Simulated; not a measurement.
# Nudged elastic band, with input and output: C2H5ClGaN

System: C2H5ClGaN.
Method: RKS PBE0-D4/def2-SVP.

One setting was made poor on purpose. It belongs to a series of runs on one base structure; here: band between the two ends. Figures and captions count atoms from 1; the log counts them from 0 in places.

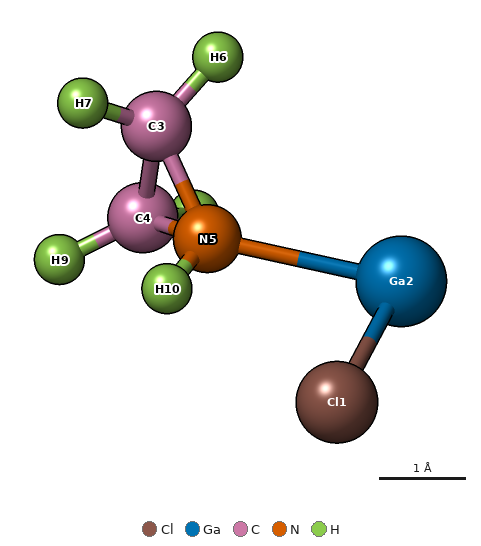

*The input geometry (ball-and-stick view, seen at a tilt; atoms are numbered from 1 in the order of the input). Sticks mark near contacts.*

Bond lengths as drawn: Cl–Ga 2.29 Å, C–C 1.48 Å, C–H 1.09 to 1.10 Å, C–N 1.45 Å, Ga–N 2.33 Å and H–N 1.02 Å.

The input
```yaml
crystal:
  periodic: [false, false, false]
  atoms:
    - { symbol: Cl, position_ang: [-2.575636, 1.028166, -1.927709] }
    - { symbol: Ga, position_ang: [-2.509385, -0.267949, -0.039853] }
    - { symbol: C, position_ang: [0.711206, 0.385461, 0.861916] }
    - { symbol: C, position_ang: [0.857151, -0.83126, 0.038565] }
    - { symbol: "N", position_ang: [-0.220852, 0.110447, -0.220559] }
    - { symbol: H, position_ang: [0.285683, 0.308015, 1.867919] }
    - { symbol: H, position_ang: [1.423021, 1.204336, 0.722765] }
    - { symbol: H, position_ang: [0.540218, -1.798679, 0.441957] }
    - { symbol: H, position_ang: [1.672954, -0.87895, -0.688585] }
    - { symbol: H, position_ang: [-0.101259, 0.689213, -1.053516] }
basis:
  gaussian: { orbitals: def2-SVP }
hamiltonian:
  xc: pbe0
  dispersion: d4
neb:
  order_check: false
  images: 3
  f_tol: 0.05
  max_iterations: 60
  climbing: true
  final_atoms:
    - { symbol: Cl, position_ang: [-2.4023879, 0.53165305, -1.17290168] }
    - { symbol: Ga, position_ang: [-2.69010456, -0.76657676, 0.63582449] }
    - { symbol: C, position_ang: [0.64207359, 0.49966347, 0.68929288] }
    - { symbol: C, position_ang: [0.77899883, -0.72166284, -0.13514642] }
    - { symbol: "N", position_ang: [0.98709961, 0.58750159, -0.7128509] }
    - { symbol: H, position_ang: [-0.3635628, 0.81615897, 0.9989765] }
    - { symbol: H, position_ang: [1.42998331, 0.77183838, 1.40015697] }
    - { symbol: H, position_ang: [-0.12945246, -1.27491223, -0.41206105] }
    - { symbol: H, position_ang: [1.66713811, -1.35509199, -0.03477966] }
    - { symbol: H, position_ang: [0.16331528, 0.86022835, -1.25361113] }
  initial_path:
    images:
      - { positions_ang: [[-2.575636, 1.028166, -1.927709], [-2.509385, -0.267949, -0.039853], [0.711206, 0.385461, 0.861916], [0.857151, -0.83126, 0.038565], [-0.220852, 0.110447, -0.220559], [0.285683, 0.308015, 1.867919], [1.423021, 1.204336, 0.722765], [0.540218, -1.798679, 0.441957], [1.672954, -0.87895, -0.688585], [-0.101259, 0.689213, -1.053516]] }
      - { positions_ang: [[-2.58820372, 0.98012171, -1.43231644], [-2.18903211, -0.1694846, 0.24300679], [0.64473042, 0.29806572, 1.04755206], [0.80934033, -0.68090843, -0.01865122], [-0.07171309, 0.17238655, -0.68876725], [-0.08084246, 0.36839318, 1.69255072], [1.31256297, 1.184783, 0.95624389], [0.36237215, -1.64351891, 0.23132029], [1.71301665, -0.81266924, -0.48335038], [0.17086988, 0.25163102, -1.54468846]] }
      - { positions_ang: [[-2.60077145, 0.93207743, -0.93692388], [-1.86867923, -0.0710202, 0.52586658], [0.57825484, 0.21067044, 1.23318811], [0.76152966, -0.53055687, -0.07586744], [0.07742581, 0.23432611, -1.1569755], [-0.44736793, 0.42877136, 1.51718245], [1.20210494, 1.16522999, 1.18972277], [0.18452631, -1.48835883, 0.02068359], [1.75307929, -0.74638847, -0.27811576], [0.44299875, -0.18595096, -2.03586092]] }
      - { positions_ang: [[-2.50157967, 0.73186524, -1.05491278], [-2.27939189, -0.41879848, 0.58084554], [0.61016422, 0.35516696, 0.9612405], [0.77026424, -0.62610985, -0.10550693], [0.53226271, 0.41091385, -0.9349132], [-0.40546536, 0.62246517, 1.25807947], [1.31604412, 0.96853419, 1.29493987], [0.02753692, -1.38163553, -0.19568873], [1.7101087, -1.05074023, -0.15644771], [0.30315702, 0.33713869, -1.64473603]] }
      - { positions_ang: [[-2.4023879, 0.53165305, -1.17290168], [-2.69010456, -0.76657676, 0.63582449], [0.64207359, 0.49966347, 0.68929288], [0.77899883, -0.72166284, -0.13514642], [0.98709961, 0.58750159, -0.7128509], [-0.3635628, 0.81615897, 0.9989765], [1.42998331, 0.77183838, 1.40015697], [-0.12945246, -1.27491223, -0.41206105], [1.66713811, -1.35509199, -0.03477966], [0.16331528, 0.86022835, -1.25361113]] }
```

Hardware: 2 threads of Intel Xeon @ 2.50GHz (Skylake/Cascade Lake), 189 GiB of memory available, shared host.

Command:
```bash
dft run input.yaml --threads 2 --pin off --max-ram 3072MiB --backend cpu --events-out ev --progress --plain --runs-dir out
```

Output
```
Engine: dft, x86_64-unknown-linux-gnu
Functional definition: PBE0
  parameter a = 0.25
  parameter kappa = 0.804
  parameter beta = 0.06672455060314922
  exchange = (1 - a)*pbe_x(kappa = kappa, mu = beta*pi^2/3) + a*exact_x
  correlation = pbe_c(beta = beta)
1269 factors; integrals over basis functions are off by at most 3.4e-4 eV
mean field evaluation 1: about -68514.3491 eV, gradient 4.2e1 eV
mean field evaluation 2: about -68511.7321 eV, gradient 5.5e1 eV
mean field evaluation 4: about -68518.5206 eV, gradient 2.6e0 eV
mean field evaluation 8: about -68518.5610 eV, gradient 1.7e-1 eV
mean field evaluation 16: about -68518.5610 eV, gradient 1.7e-5 eV
mean field -68518.56102271 eV, -2518.0106740360 hartree, gradient 1.7e-5 eV, S^2 0.000000; 0 other end points of the search recorded, 0 dependent functions left out
the calculation of the forces begins
reference -68518.56105183 eV, -2518.0106751061 hartree; 36, 36 occupied and 81, 81 virtual orbitals, 1269 factors
1269 factors; integrals over basis functions are off by at most 6.3e-4 eV
mean field evaluation 32: about -68518.0250 eV, gradient 2.0e-5 eV
mean field -68518.02502625 eV, -2517.9909765291 hartree, gradient 2.0e-5 eV, S^2 0.000000; 0 other end points of the search recorded, 0 dependent functions left out
[... from here on the field's lines of each further geometry are left out, up to the last ...]
NEB iter   1: max|band force component| = 3.042e1 eV/Å  barrier→ = 7.6365 eV  barrier← = 7.1115 eV  Δτ_max = 0.1983 Å  (151 SCF iters)
NEB iter   2: max|band force component| = 3.422e0 eV/Å  barrier→ = 5.2551 eV  barrier← = 4.7300 eV  Δτ_max = 0.2000 Å  (106 SCF iters)
NEB iter   3: max|band force component| = 1.966e0 eV/Å  barrier→ = 3.9157 eV  barrier← = 3.3907 eV  Δτ_max = 0.2000 Å  (97 SCF iters)
NEB iter   4: max|band force component| = 3.979e0 eV/Å  barrier→ = 3.3991 eV  barrier← = 2.8740 eV  Δτ_max = 0.0992 Å  (92 SCF iters)
NEB iter   5: max|band force component| = 3.508e0 eV/Å  barrier→ = 2.9472 eV  barrier← = 2.4222 eV  Δτ_max = 0.2000 Å  (90 SCF iters)
NEB iter   6: max|band force component| = 4.009e0 eV/Å  barrier→ = 1.5486 eV  barrier← = 1.0236 eV  Δτ_max = 0.1996 Å  (88 SCF iters)
NEB iter   7: max|band force component| = 6.764e0 eV/Å  barrier→ = 1.1158 eV  barrier← = 0.5908 eV  Δτ_max = 0.0999 Å  (92 SCF iters)
NEB iter   8: max|band force component| = 1.826e0 eV/Å  barrier→ = 0.8691 eV  barrier← = 0.3441 eV  Δτ_max = 0.2000 Å  (87 SCF iters)
NEB iter   9: max|band force component| = 9.654e-1 eV/Å  barrier→ = 0.7683 eV  barrier← = 0.2432 eV  Δτ_max = 0.1979 Å  (88 SCF iters)
NEB iter  10: max|band force component| = 9.435e-1 eV/Å  barrier→ = 0.8011 eV  barrier← = 0.2760 eV  Δτ_max = 0.0807 Å  (82 SCF iters)
NEB iter  11: max|band force component| = 9.475e-1 eV/Å  barrier→ = 0.7720 eV  barrier← = 0.2470 eV  CI = image 2  Δτ_max = 0.2000 Å  (88 SCF iters)
NEB iter  12: max|band force component| = 8.494e-1 eV/Å  barrier→ = 0.6493 eV  barrier← = 0.1242 eV  CI = image 2  Δτ_max = 0.2000 Å  (87 SCF iters)
NEB iter  13: max|band force component| = 1.576e0 eV/Å  barrier→ = 0.6028 eV  barrier← = 0.0777 eV  CI = image 3  Δτ_max = 0.2000 Å  (87 SCF iters)
NEB iter  14: max|band force component| = 8.122e-1 eV/Å  barrier→ = 0.9144 eV  barrier← = 0.3893 eV  CI = image 2  Δτ_max = 0.1996 Å  (86 SCF iters)
NEB iter  15: max|band force component| = 9.712e-1 eV/Å  barrier→ = 0.8229 eV  barrier← = 0.2979 eV  CI = image 2  Δτ_max = 0.2000 Å  (86 SCF iters)
NEB iter  16: max|band force component| = 9.123e-1 eV/Å  barrier→ = 0.7928 eV  barrier← = 0.2678 eV  CI = image 2  Δτ_max = 0.1999 Å  (88 SCF iters)
NEB iter  17: max|band force component| = 6.145e-1 eV/Å  barrier→ = 0.8341 eV  barrier← = 0.3091 eV  CI = image 2  Δτ_max = 0.1732 Å  (88 SCF iters)
NEB iter  18: max|band force component| = 5.079e-1 eV/Å  barrier→ = 0.9394 eV  barrier← = 0.4143 eV  CI = image 2  Δτ_max = 0.1399 Å  (87 SCF iters)
NEB iter  19: max|band force component| = 3.342e-1 eV/Å  barrier→ = 0.9502 eV  barrier← = 0.4251 eV  CI = image 2  Δτ_max = 0.1627 Å  (87 SCF iters)
NEB iter  20: max|band force component| = 2.092e-1 eV/Å  barrier→ = 0.9321 eV  barrier← = 0.4070 eV  CI = image 2  Δτ_max = 0.0677 Å  (88 SCF iters)
NEB iter  21: max|band force component| = 1.288e-1 eV/Å  barrier→ = 0.9277 eV  barrier← = 0.4027 eV  CI = image 2  Δτ_max = 0.0320 Å  (89 SCF iters)
NEB iter  22: max|band force component| = 5.314e-2 eV/Å  barrier→ = 0.9263 eV  barrier← = 0.4012 eV  CI = image 2  Δτ_max = 0.0093 Å  (83 SCF iters)
the calculation of the forces begins
reference -68517.97027339 eV, -2517.9889643989 hartree; 36, 36 occupied and 81, 81 virtual orbitals, 1269 factors
1269 factors; integrals over basis functions are off by at most 4.0e-4 eV
mean field evaluation 608: about -68517.6246 eV, gradient 2.5e-4 eV
mean field -68517.62455912 eV, -2517.9762596338 hartree, gradient 1.7e-5 eV, S^2 0.000000; 1 other end points of the search recorded, 0 dependent functions left out
the calculation of the forces begins
reference -68517.62458719 eV, -2517.9762606653 hartree; 36, 36 occupied and 81, 81 virtual orbitals, 1269 factors
NEB iter  23: max|band force component| = 4.092e-2 eV/Å  barrier→ = 0.9259 eV  barrier← = 0.4009 eV  CI = image 2  Δτ_max = 0.0000 Å  (157 SCF iters)
```

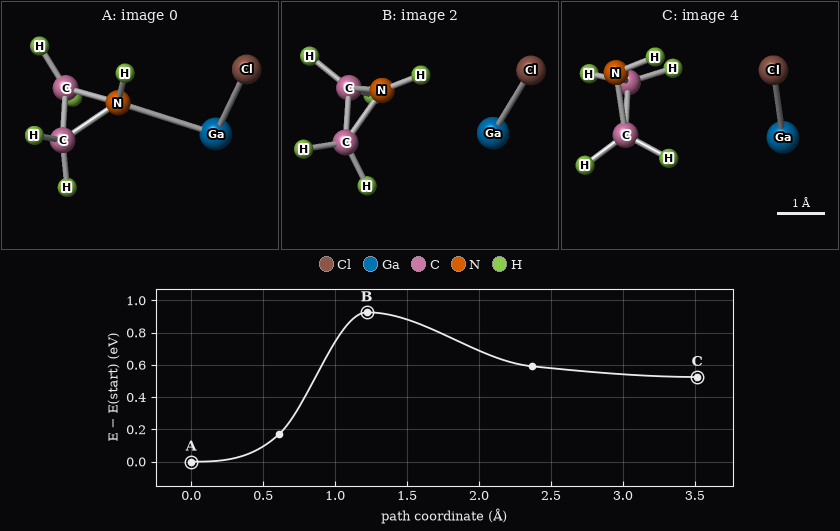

*Images of the last band (counted from 0; ball-and-stick, seen at a tilt) above the energy along the path; the line is a cubic interpolation that uses the forces.*

The highest image is number 2, 0.926 eV above the start and 0.401 eV above the end (the climbing image); the end lies 0.525 eV above the start. The path is 3.52 Å long. The band converged in 23 iterations.

```
Total energy: -68517.84054619 eV, -2517.9841970121 hartree
Atom 0 at    -2.822037     0.885479    -1.684097 Å, force    -0.005754     0.001583    -0.010484 eV/Å
Atom 1 at    -2.367921    -0.275941     0.206645 Å, force     0.003373    -0.001041     0.008816 eV/Å
Atom 2 at     0.780163     0.474121     0.746709 Å, force    -0.001224    -0.023864    -0.016812 eV/Å
Atom 3 at     0.865988    -0.836965     0.002848 Å, force    -0.001985     0.014672    -0.006706 eV/Å
Atom 4 at     0.232716     0.297491    -0.537909 Å, force    -0.005231     0.027083     0.045198 eV/Å
Atom 5 at     0.119680     0.507307     1.629633 Å, force     0.007180     0.003765     0.000403 eV/Å
Atom 6 at     1.681052     1.097066     0.841774 Å, force    -0.001641    -0.001809     0.002645 eV/Å
Atom 7 at     0.263984    -1.675618     0.390984 Å, force     0.001919     0.001371    -0.003141 eV/Å
Atom 8 at     1.828359    -1.144174    -0.431074 Å, force    -0.003385    -0.002937     0.001314 eV/Å
Atom 9 at    -0.498882     0.620034    -1.162613 Å, force     0.006746    -0.018822    -0.021234 eV/Å
Dipole moment:     0.283913    -0.240962     0.411283 e Å
this run last wrote the band of iteration 23 to [file]
```

The last band as extended XYZ (Å, eV, eV/Å)
```
10
Properties=species:S:1:pos:R:3:forces:R:3 image=0 energy=-68518.76644
Cl   -2.5756    1.0282   -1.9277    0.0027  -0.0025   0.0029
Ga   -2.5094   -0.2679   -0.0399    0.0013   0.0001  -0.0005
C     0.7112    0.3855    0.8619    0.0022  -0.0125   0.0015
C     0.8572   -0.8313    0.0386    0.0094   0.0111   0.0005
N    -0.2209    0.1104   -0.2206   -0.0138   0.0000  -0.0051
H     0.2857    0.3080    1.8679    0.0018   0.0019  -0.0008
H     1.4230    1.2043    0.7228   -0.0026  -0.0012  -0.0007
H     0.5402   -1.7987    0.4420   -0.0045   0.0049   0.0012
H     1.6730   -0.8790   -0.6886   -0.0008  -0.0029   0.0000
H    -0.1013    0.6892   -1.0535    0.0044   0.0011   0.0009
10
Properties=species:S:1:pos:R:3:forces:R:3 image=1 energy=-68518.59678
Cl   -2.7748    0.9540   -1.7524    0.0089   0.0249  -0.0394
Ga   -2.3396   -0.3124    0.0883    0.0464   0.0301  -0.0356
C     0.7150    0.4117    0.8198   -0.0526  -0.0511   0.0443
C     0.8501   -0.8293    0.0149   -0.0367  -0.0342   0.0489
N    -0.0875    0.1981   -0.3575   -0.6194  -0.2186   0.2797
H     0.1250    0.3974    1.7434    0.1285  -0.0301   0.1432
H     1.5587    1.1122    0.8306   -0.1259   0.0732  -0.2402
H     0.3574   -1.7485    0.3519    0.1327  -0.0982   0.0926
H     1.7881   -0.9909   -0.5301   -0.1370   0.1762  -0.1765
H    -0.1092    0.7566   -1.2059    0.6550   0.1278  -0.1169
10
Properties=species:S:1:pos:R:3:forces:R:3 image=2 energy=-68517.84052
Cl   -2.8220    0.8855   -1.6841   -0.0058   0.0016  -0.0105
Ga   -2.3679   -0.2759    0.2066    0.0034  -0.0010   0.0088
C     0.7802    0.4741    0.7467   -0.0012  -0.0239  -0.0168
C     0.8660   -0.8370    0.0028   -0.0020   0.0147  -0.0067
N     0.2327    0.2975   -0.5379   -0.0052   0.0271   0.0452
H     0.1197    0.5073    1.6296    0.0072   0.0038   0.0004
H     1.6811    1.0971    0.8418   -0.0016  -0.0018   0.0026
H     0.2640   -1.6756    0.3910    0.0019   0.0014  -0.0031
H     1.8284   -1.1442   -0.4311   -0.0034  -0.0029   0.0013
H    -0.4989    0.6200   -1.1626    0.0067  -0.0188  -0.0212
10
Properties=species:S:1:pos:R:3:forces:R:3 image=3 energy=-68518.17473
Cl   -2.6980    0.7122   -1.4626    0.0073  -0.0193   0.0264
Ga   -2.8091   -0.5417    0.3827   -0.0408  -0.0189   0.0250
C     0.7744    0.4972    0.7104    0.0030   0.0017  -0.0080
C     0.8961   -0.7584   -0.0648    0.0003   0.0048  -0.0043
N     0.7076    0.5088   -0.7326    0.0408   0.0180  -0.0205
H    -0.1404    0.6345    1.3067   -0.0180   0.0173  -0.0314
H     1.6579    0.9708    1.1529    0.0028  -0.0112   0.0198
H     0.0647   -1.4764    0.0051   -0.0192   0.0202  -0.0314
H     1.8719   -1.2354   -0.2098    0.0011  -0.0117   0.0178
H    -0.2421    0.6372   -1.0850    0.0226  -0.0009   0.0066
10
Properties=species:S:1:pos:R:3:forces:R:3 image=4 energy=-68518.24141
Cl   -2.4024    0.5317   -1.1729   -0.0004   0.0009  -0.0033
Ga   -2.6901   -0.7666    0.6358   -0.0003  -0.0014   0.0039
C     0.6421    0.4997    0.6893    0.0104   0.0001  -0.0029
C     0.7790   -0.7217   -0.1351   -0.0004  -0.0064  -0.0002
N     0.9871    0.5875   -0.7129    0.0042   0.0035   0.0033
H    -0.3636    0.8162    0.9990   -0.0062  -0.0013   0.0016
H     1.4300    0.7718    1.4002   -0.0039   0.0030   0.0002
H    -0.1295   -1.2749   -0.4121   -0.0047  -0.0016   0.0018
H     1.6671   -1.3551   -0.0348    0.0010  -0.0007  -0.0019
H     0.1633    0.8602   -1.2536    0.0002   0.0038  -0.0026
```

Summary

```tsv
quantity	value
outcome	converged
highest image above the start	0.926 eV
highest image above the end	0.401 eV
wall time	8.7 min (CPU time 17 min)
peak memory	0.32 GiB
```

A deliberately poor setting: few images. Whether the highest image is a saddle point, and of what order, was not checked.
